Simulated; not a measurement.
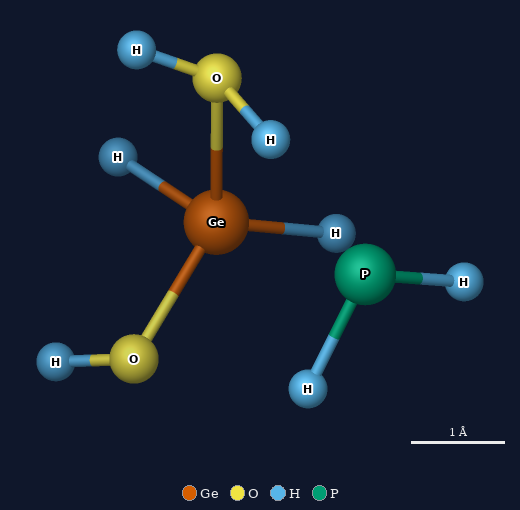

Figure 1. The structure as given in the input (ball-and-stick view, seen at a tilt). Sticks mark near contacts.

# Molecular dynamics of GePH₇O₂ (part 1 of 3)

- system: GePH₇O₂
- method: RKS r2SCANh-D4/def2-SVP

It belongs to a series of runs on one base structure; here: dynamics from the highest image of the converged band.

**Input file**
```yaml
crystal:
  periodic: [false, false, false]
  atoms:
    - { symbol: Ge, position_ang: [-0.097753, -0.377963, 0.069354] }
    - { symbol: O, position_ang: [0.212692, -0.069028, 1.991932] }
    - { symbol: H, position_ang: [-0.576282, 0.044122, 2.546657] }
    - { symbol: H, position_ang: [1.135619, -0.085366, -0.78189] }
    - { symbol: H, position_ang: [-1.02228, 0.870324, 0.006558] }
    - { symbol: O, position_ang: [-1.231339, -1.66091, -0.426821] }
    - { symbol: H, position_ang: [-2.069497, -1.257452, -0.687454] }
    - { symbol: P, position_ang: [1.409489, -2.583432, 1.238158] }
    - { symbol: H, position_ang: [0.573171, -3.171013, 0.253771] }
    - { symbol: H, position_ang: [2.424765, -2.142383, 0.345813] }
    - { symbol: H, position_ang: [0.670114, -1.102101, 2.005623] }
basis:
  gaussian: { orbitals: def2-SVP }
hamiltonian:
  xc: r2scanh
  dispersion: d4
md:
  timestep: 0.5
  n_steps: 200
  ensemble: nve
  temperature: 100.0
  initial_velocities: maxwell_boltzmann
  seed: 9458
```

Hardware: 4 threads of Arm Neoverse V2, 24 GiB of memory available, shared host.

Command:
```bash
dft run input.yaml --threads 4 --pin off --max-ram 5120MiB --backend cpu --events-out ev --progress --plain --runs-dir out
```

**The program's output**
```
Engine: dft, aarch64-unknown-linux-gnu
Functional definition: r2SCANh
  parameter a = 0.1
  parameter k0 = 0.174
  parameter k1 = 0.065
  parameter a1 = 4.9479
  exchange = (1 - a)*r2scan_x(k0 = k0, k1 = k1, a1 = a1) + a*exact_x
  correlation = r2scan_c
1180 factors; integrals over basis functions are off by at most 3.3e-4 eV
mean field evaluation 1: about -69990.4324 eV, gradient 6.3e1 eV
mean field evaluation 2: about -69973.0991 eV, gradient 1.1e2 eV
mean field evaluation 4: about -69997.0905 eV, gradient 6.4e0 eV
mean field evaluation 8: about -69997.1803 eV, gradient 5.0e-1 eV
mean field evaluation 16: about -69997.1810 eV, gradient 2.5e-5 eV
mean field -69997.18102201 eV, -2572.3489567655 hartree, gradient 2.4e-6 eV, S^2 0.000000; 0 other end points of the search recorded, 0 dependent functions left out
the calculation of the forces begins
reference -69997.18103140 eV, -2572.3489571107 hartree; 35, 35 occupied and 78, 78 virtual orbitals, 1180 factors
md step     0: t =     0.00 fs  T =   100.0 K  F+E_penalty+E_count = -69997.24134077 eV  E_kin = 0.116334 eV  conserved = -69997.12500678 eV  (28 SCF iters)
these checks for a lower state are left out or cut short: starts, cluster_reference, orbital_swaps, neighbouring_geometries, increment
1180 factors; integrals over basis functions are off by at most 3.3e-4 eV
mean field -69997.17999317 eV, -2572.3489189562 hartree, gradient 4.7e-5 eV, S^2 0.000000; 0 other end points of the search recorded, 0 dependent functions left out
the calculation of the forces begins
reference -69997.18000255 eV, -2572.3489193011 hartree; 35, 35 occupied and 78, 78 virtual orbitals, 1180 factors
md step     1: t =     0.50 fs  T =    99.1 K  F+E_penalty+E_count = -69997.24032937 eV  E_kin = 0.115335 eV  conserved = -69997.12499458 eV  (28 SCF iters)
[... from here on the SCF iterations and repeated set-up lines of each step are left out, up to the last step ...]
md step     2: t =     1.00 fs  T =    96.8 K  F+E_penalty+E_count = -69997.23756998 eV  E_kin = 0.112605 eV  conserved = -69997.12496476 eV  (28 SCF iters)
md step     3: t =     1.50 fs  T =    93.4 K  F+E_penalty+E_count = -69997.23352497 eV  E_kin = 0.108600 eV  conserved = -69997.12492508 eV  (28 SCF iters)
md step     4: t =     2.00 fs  T =    89.3 K  F+E_penalty+E_count = -69997.22881323 eV  E_kin = 0.103928 eV  conserved = -69997.12488520 eV  (28 SCF iters)
md step     5: t =     2.50 fs  T =    85.3 K  F+E_penalty+E_count = -69997.22405875 eV  E_kin = 0.099205 eV  conserved = -69997.12485390 eV  (27 SCF iters)
md step     6: t =     3.00 fs  T =    81.6 K  F+E_penalty+E_count = -69997.21975328 eV  E_kin = 0.094917 eV  conserved = -69997.12483648 eV  (28 SCF iters)
md step     7: t =     3.50 fs  T =    78.5 K  F+E_penalty+E_count = -69997.21617251 eV  E_kin = 0.091339 eV  conserved = -69997.12483383 eV  (28 SCF iters)
md step     8: t =     4.00 fs  T =    76.1 K  F+E_penalty+E_count = -69997.21336186 eV  E_kin = 0.088519 eV  conserved = -69997.12484288 eV  (28 SCF iters)
md step     9: t =     4.50 fs  T =    74.2 K  F+E_penalty+E_count = -69997.21118260 eV  E_kin = 0.086324 eV  conserved = -69997.12485855 eV  (27 SCF iters)
md step    10: t =     5.00 fs  T =    72.6 K  F+E_penalty+E_count = -69997.20939009 eV  E_kin = 0.084514 eV  conserved = -69997.12487578 eV  (27 SCF iters)
md step    11: t =     5.50 fs  T =    71.2 K  F+E_penalty+E_count = -69997.20771181 eV  E_kin = 0.082821 eV  conserved = -69997.12489109 eV  (28 SCF iters)
md step    12: t =     6.00 fs  T =    69.6 K  F+E_penalty+E_count = -69997.20590225 eV  E_kin = 0.080999 eV  conserved = -69997.12490279 eV  (28 SCF iters)
md step    13: t =     6.50 fs  T =    67.8 K  F+E_penalty+E_count = -69997.20377007 eV  E_kin = 0.078860 eV  conserved = -69997.12491028 eV  (28 SCF iters)
md step    14: t =     7.00 fs  T =    65.6 K  F+E_penalty+E_count = -69997.20118935 eV  E_kin = 0.076277 eV  conserved = -69997.12491283 eV  (28 SCF iters)
md step    15: t =     7.50 fs  T =    62.9 K  F+E_penalty+E_count = -69997.19811289 eV  E_kin = 0.073204 eV  conserved = -69997.12490888 eV  (28 SCF iters)
md step    16: t =     8.00 fs  T =    59.9 K  F+E_penalty+E_count = -69997.19459718 eV  E_kin = 0.069701 eV  conserved = -69997.12489666 eV  (28 SCF iters)
md step    17: t =     8.50 fs  T =    56.7 K  F+E_penalty+E_count = -69997.19083045 eV  E_kin = 0.065955 eV  conserved = -69997.12487526 eV  (28 SCF iters)
md step    18: t =     9.00 fs  T =    53.6 K  F+E_penalty+E_count = -69997.18714391 eV  E_kin = 0.062297 eV  conserved = -69997.12484679 eV  (28 SCF iters)
md step    19: t =     9.50 fs  T =    50.9 K  F+E_penalty+E_count = -69997.18398145 eV  E_kin = 0.059165 eV  conserved = -69997.12481608 eV  (28 SCF iters)
md step    20: t =    10.00 fs  T =    49.0 K  F+E_penalty+E_count = -69997.18182420 eV  E_kin = 0.057035 eV  conserved = -69997.12478951 eV  (27 SCF iters)
md step    21: t =    10.50 fs  T =    48.4 K  F+E_penalty+E_count = -69997.18108741 eV  E_kin = 0.056314 eV  conserved = -69997.12477335 eV  (28 SCF iters)
md step    22: t =    11.00 fs  T =    49.2 K  F+E_penalty+E_count = -69997.18202437 eV  E_kin = 0.057254 eV  conserved = -69997.12477068 eV  (28 SCF iters)
md step    23: t =    11.50 fs  T =    51.5 K  F+E_penalty+E_count = -69997.18467929 eV  E_kin = 0.059899 eV  conserved = -69997.12477989 eV  (28 SCF iters)
md step    24: t =    12.00 fs  T =    55.1 K  F+E_penalty+E_count = -69997.18891282 eV  E_kin = 0.064118 eV  conserved = -69997.12479483 eV  (28 SCF iters)
md step    25: t =    12.50 fs  T =    59.9 K  F+E_penalty+E_count = -69997.19449846 eV  E_kin = 0.069692 eV  conserved = -69997.12480676 eV  (27 SCF iters)
md step    26: t =    13.00 fs  T =    65.7 K  F+E_penalty+E_count = -69997.20126028 eV  E_kin = 0.076453 eV  conserved = -69997.12480695 eV  (28 SCF iters)
md step    27: t =    13.50 fs  T =    72.6 K  F+E_penalty+E_count = -69997.20920876 eV  E_kin = 0.084418 eV  conserved = -69997.12479039 eV  (28 SCF iters)
md step    28: t =    14.00 fs  T =    80.7 K  F+E_penalty+E_count = -69997.21862619 eV  E_kin = 0.093870 eV  conserved = -69997.12475584 eV  (28 SCF iters)
md step    29: t =    14.50 fs  T =    90.6 K  F+E_penalty+E_count = -69997.23007921 eV  E_kin = 0.105370 eV  conserved = -69997.12470909 eV  (28 SCF iters)
md step    30: t =    15.00 fs  T =   102.9 K  F+E_penalty+E_count = -69997.24434086 eV  E_kin = 0.119682 eV  conserved = -69997.12465905 eV  (28 SCF iters)
md step    31: t =    15.50 fs  T =   118.3 K  F+E_penalty+E_count = -69997.26224918 eV  E_kin = 0.137630 eV  conserved = -69997.12461875 eV  (28 SCF iters)
md step    32: t =    16.00 fs  T =   137.5 K  F+E_penalty+E_count = -69997.28451937 eV  E_kin = 0.159917 eV  conserved = -69997.12460223 eV  (28 SCF iters)
md step    33: t =    16.50 fs  T =   160.7 K  F+E_penalty+E_count = -69997.31153942 eV  E_kin = 0.186914 eV  conserved = -69997.12462499 eV  (27 SCF iters)
md step    34: t =    17.00 fs  T =   187.8 K  F+E_penalty+E_count = -69997.34315374 eV  E_kin = 0.218450 eV  conserved = -69997.12470377 eV  (28 SCF iters)
md step    35: t =    17.50 fs  T =   218.0 K  F+E_penalty+E_count = -69997.37843339 eV  E_kin = 0.253578 eV  conserved = -69997.12485557 eV  (27 SCF iters)
md step    36: t =    18.00 fs  T =   249.6 K  F+E_penalty+E_count = -69997.41544664 eV  E_kin = 0.290351 eV  conserved = -69997.12509544 eV  (26 SCF iters)
md step    37: t =    18.50 fs  T =   279.9 K  F+E_penalty+E_count = -69997.45108130 eV  E_kin = 0.325657 eV  conserved = -69997.12542458 eV  (27 SCF iters)
md step    38: t =    19.00 fs  T =   305.4 K  F+E_penalty+E_count = -69997.48108218 eV  E_kin = 0.355269 eV  conserved = -69997.12581271 eV  (26 SCF iters)
md step    39: t =    19.50 fs  T =   321.8 K  F+E_penalty+E_count = -69997.50056350 eV  E_kin = 0.374382 eV  conserved = -69997.12618174 eV  (27 SCF iters)
md step    40: t =    20.00 fs  T =   325.7 K  F+E_penalty+E_count = -69997.50523874 eV  E_kin = 0.378846 eV  conserved = -69997.12639274 eV  (28 SCF iters)
md step    41: t =    20.50 fs  T =   315.6 K  F+E_penalty+E_count = -69997.49345371 eV  E_kin = 0.367167 eV  conserved = -69997.12628657 eV  (27 SCF iters)
md step    42: t =    21.00 fs  T =   294.5 K  F+E_penalty+E_count = -69997.46843199 eV  E_kin = 0.342661 eV  conserved = -69997.12577117 eV  (26 SCF iters)
md step    43: t =    21.50 fs  T =   270.3 K  F+E_penalty+E_count = -69997.43940018 eV  E_kin = 0.314465 eV  conserved = -69997.12493516 eV  (27 SCF iters)
md step    44: t =    22.00 fs  T =   254.3 K  F+E_penalty+E_count = -69997.41998581 eV  E_kin = 0.295888 eV  conserved = -69997.12409760 eV  (26 SCF iters)
md step    45: t =    22.50 fs  T =   257.6 K  F+E_penalty+E_count = -69997.42332085 eV  E_kin = 0.299644 eV  conserved = -69997.12367716 eV  (26 SCF iters)
md step    46: t =    23.00 fs  T =   285.4 K  F+E_penalty+E_count = -69997.45588685 eV  E_kin = 0.331973 eV  conserved = -69997.12391381 eV  (26 SCF iters)
md step    47: t =    23.50 fs  T =   334.7 K  F+E_penalty+E_count = -69997.51403564 eV  E_kin = 0.389344 eV  conserved = -69997.12469178 eV  (26 SCF iters)
md step    48: t =    24.00 fs  T =   395.5 K  F+E_penalty+E_count = -69997.58568317 eV  E_kin = 0.460052 eV  conserved = -69997.12563128 eV  (26 SCF iters)
md step    49: t =    24.50 fs  T =   455.2 K  F+E_penalty+E_count = -69997.65590076 eV  E_kin = 0.529546 eV  conserved = -69997.12635515 eV  (26 SCF iters)
md step    50: t =    25.00 fs  T =   503.7 K  F+E_penalty+E_count = -69997.71263259 eV  E_kin = 0.585951 eV  conserved = -69997.12668125 eV  (26 SCF iters)
md step    51: t =    25.50 fs  T =   535.6 K  F+E_penalty+E_count = -69997.74968227 eV  E_kin = 0.623051 eV  conserved = -69997.12663080 eV  (26 SCF iters)
md step    52: t =    26.00 fs  T =   550.4 K  F+E_penalty+E_count = -69997.76665726 eV  E_kin = 0.640319 eV  conserved = -69997.12633866 eV  (27 SCF iters, 3 dispersion substeps)
md step    53: t =    26.50 fs  T =   551.2 K  F+E_penalty+E_count = -69997.76715764 eV  E_kin = 0.641218 eV  conserved = -69997.12593977 eV  (27 SCF iters, 3 dispersion substeps)
md step    54: t =    27.00 fs  T =   542.6 K  F+E_penalty+E_count = -69997.75674218 eV  E_kin = 0.631208 eV  conserved = -69997.12553371 eV  (27 SCF iters, 3 dispersion substeps)
md step    55: t =    27.50 fs  T =   529.7 K  F+E_penalty+E_count = -69997.74137502 eV  E_kin = 0.616201 eV  conserved = -69997.12517424 eV  (26 SCF iters, 3 dispersion substeps)
md step    56: t =    28.00 fs  T =   517.2 K  F+E_penalty+E_count = -69997.72652208 eV  E_kin = 0.601642 eV  conserved = -69997.12488007 eV  (26 SCF iters, 3 dispersion substeps)
md step    57: t =    28.50 fs  T =   509.0 K  F+E_penalty+E_count = -69997.71675862 eV  E_kin = 0.592104 eV  conserved = -69997.12465469 eV  (27 SCF iters, 3 dispersion substeps)
md step    58: t =    29.00 fs  T =   508.2 K  F+E_penalty+E_count = -69997.71565522 eV  E_kin = 0.591161 eV  conserved = -69997.12449388 eV  (27 SCF iters, 3 dispersion substeps)
md step    59: t =    29.50 fs  T =   517.0 K  F+E_penalty+E_count = -69997.72578916 eV  E_kin = 0.601394 eV  conserved = -69997.12439519 eV  (26 SCF iters, 3 dispersion substeps)
md step    60: t =    30.00 fs  T =   536.7 K  F+E_penalty+E_count = -69997.74875261 eV  E_kin = 0.624390 eV  conserved = -69997.12436253 eV  (27 SCF iters, 3 dispersion substeps)
md step    61: t =    30.50 fs  T =   567.9 K  F+E_penalty+E_count = -69997.78508481 eV  E_kin = 0.660678 eV  conserved = -69997.12440704 eV  (27 SCF iters, 3 dispersion substeps)
md step    62: t =    31.00 fs  T =   609.9 K  F+E_penalty+E_count = -69997.83410042 eV  E_kin = 0.709552 eV  conserved = -69997.12454793 eV  (26 SCF iters, 3 dispersion substeps)
md step    63: t =    31.50 fs  T =   660.9 K  F+E_penalty+E_count = -69997.89362232 eV  E_kin = 0.768815 eV  conserved = -69997.12480767 eV  (26 SCF iters, 3 dispersion substeps)
md step    64: t =    32.00 fs  T =   717.3 K  F+E_penalty+E_count = -69997.95968372 eV  E_kin = 0.834479 eV  conserved = -69997.12520423 eV  (26 SCF iters, 3 dispersion substeps)
md step    65: t =    32.50 fs  T =   774.2 K  F+E_penalty+E_count = -69998.02634300 eV  E_kin = 0.900620 eV  conserved = -69997.12572295 eV  (26 SCF iters, 3 dispersion substeps)
md step    66: t =    33.00 fs  T =   824.9 K  F+E_penalty+E_count = -69998.08596398 eV  E_kin = 0.959658 eV  conserved = -69997.12630638 eV  (26 SCF iters, 3 dispersion substeps)
md step    67: t =    33.50 fs  T =   862.4 K  F+E_penalty+E_count = -69998.13016074 eV  E_kin = 1.003315 eV  conserved = -69997.12684595 eV  (25 SCF iters, 3 dispersion substeps)
md step    68: t =    34.00 fs  T =   880.7 K  F+E_penalty+E_count = -69998.15164125 eV  E_kin = 1.024505 eV  conserved = -69997.12713652 eV  (25 SCF iters, 3 dispersion substeps)
md step    69: t =    34.50 fs  T =   876.9 K  F+E_penalty+E_count = -69998.14712432 eV  E_kin = 1.020136 eV  conserved = -69997.12698846 eV  (25 SCF iters, 3 dispersion substeps)
md step    70: t =    35.00 fs  T =   854.4 K  F+E_penalty+E_count = -69998.12020176 eV  E_kin = 0.993913 eV  conserved = -69997.12628920 eV  (25 SCF iters, 3 dispersion substeps)
md step    71: t =    35.50 fs  T =   823.0 K  F+E_penalty+E_count = -69998.08262774 eV  E_kin = 0.957439 eV  conserved = -69997.12518902 eV  (25 SCF iters, 3 dispersion substeps)
md step    72: t =    36.00 fs  T =   797.4 K  F+E_penalty+E_count = -69998.05180697 eV  E_kin = 0.927684 eV  conserved = -69997.12412319 eV  (25 SCF iters, 3 dispersion substeps)
md step    73: t =    36.50 fs  T =   791.3 K  F+E_penalty+E_count = -69998.04414166 eV  E_kin = 0.920512 eV  conserved = -69997.12362979 eV  (25 SCF iters, 3 dispersion substeps)
md step    74: t =    37.00 fs  T =   810.8 K  F+E_penalty+E_count = -69998.06716789 eV  E_kin = 0.943194 eV  conserved = -69997.12397376 eV  (25 SCF iters, 3 dispersion substeps)
md step    75: t =    37.50 fs  T =   851.6 K  F+E_penalty+E_count = -69998.11570272 eV  E_kin = 0.990753 eV  conserved = -69997.12495006 eV  (26 SCF iters, 3 dispersion substeps)
md step    76: t =    38.00 fs  T =   901.5 K  F+E_penalty+E_count = -69998.17479402 eV  E_kin = 1.048744 eV  conserved = -69997.12604961 eV  (27 SCF iters, 3 dispersion substeps)
md step    77: t =    38.50 fs  T =   945.8 K  F+E_penalty+E_count = -69998.22716104 eV  E_kin = 1.100344 eV  conserved = -69997.12681686 eV  (26 SCF iters, 3 dispersion substeps)
md step    78: t =    39.00 fs  T =   973.9 K  F+E_penalty+E_count = -69998.26008286 eV  E_kin = 1.133010 eV  conserved = -69997.12707273 eV  (25 SCF iters, 3 dispersion substeps)
md step    79: t =    39.50 fs  T =   981.3 K  F+E_penalty+E_count = -69998.26841755 eV  E_kin = 1.141535 eV  conserved = -69997.12688299 eV  (26 SCF iters, 3 dispersion substeps)
md step    80: t =    40.00 fs  T =   969.2 K  F+E_penalty+E_count = -69998.25392137 eV  E_kin = 1.127493 eV  conserved = -69997.12642792 eV  (27 SCF iters, 3 dispersion substeps)
md step    81: t =    40.50 fs  T =   942.9 K  F+E_penalty+E_count = -69998.22275039 eV  E_kin = 1.096874 eV  conserved = -69997.12587648 eV  (26 SCF iters, 3 dispersion substeps)
md step    82: t =    41.00 fs  T =   909.1 K  F+E_penalty+E_count = -69998.18289176 eV  E_kin = 1.057544 eV  conserved = -69997.12534761 eV  (25 SCF iters, 3 dispersion substeps)
md step    83: t =    41.50 fs  T =   874.5 K  F+E_penalty+E_count = -69998.14229484 eV  E_kin = 1.017393 eV  conserved = -69997.12490139 eV  (26 SCF iters, 3 dispersion substeps)
md step    84: t =    42.00 fs  T =   845.2 K  F+E_penalty+E_count = -69998.10782156 eV  E_kin = 0.983259 eV  conserved = -69997.12456297 eV  (25 SCF iters, 3 dispersion substeps)
md step    85: t =    42.50 fs  T =   825.6 K  F+E_penalty+E_count = -69998.08477750 eV  E_kin = 0.960443 eV  conserved = -69997.12433492 eV  (25 SCF iters, 3 dispersion substeps)
md step    86: t =    43.00 fs  T =   818.8 K  F+E_penalty+E_count = -69998.07679221 eV  E_kin = 0.952581 eV  conserved = -69997.12421156 eV  (25 SCF iters, 3 dispersion substeps)
md step    87: t =    43.50 fs  T =   826.6 K  F+E_penalty+E_count = -69998.08585121 eV  E_kin = 0.961663 eV  conserved = -69997.12418811 eV  (25 SCF iters, 3 dispersion substeps)
md step    88: t =    44.00 fs  T =   849.3 K  F+E_penalty+E_count = -69998.11234056 eV  E_kin = 0.988076 eV  conserved = -69997.12426484 eV  (25 SCF iters, 3 dispersion substeps)
md step    89: t =    44.50 fs  T =   885.9 K  F+E_penalty+E_count = -69998.15504449 eV  E_kin = 1.030602 eV  conserved = -69997.12444291 eV  (25 SCF iters, 3 dispersion substeps)
md step    90: t =    45.00 fs  T =   933.9 K  F+E_penalty+E_count = -69998.21112937 eV  E_kin = 1.086406 eV  conserved = -69997.12472366 eV  (26 SCF iters, 3 dispersion substeps)
```

Run time: the r2SCANh-D4/def2-SVP dynamics run behind this (11 atoms in its input) needed 7 min of wall time on 4 threads of Arm Neoverse V2. The machine was shared, so the time is rough. The program was a development build.
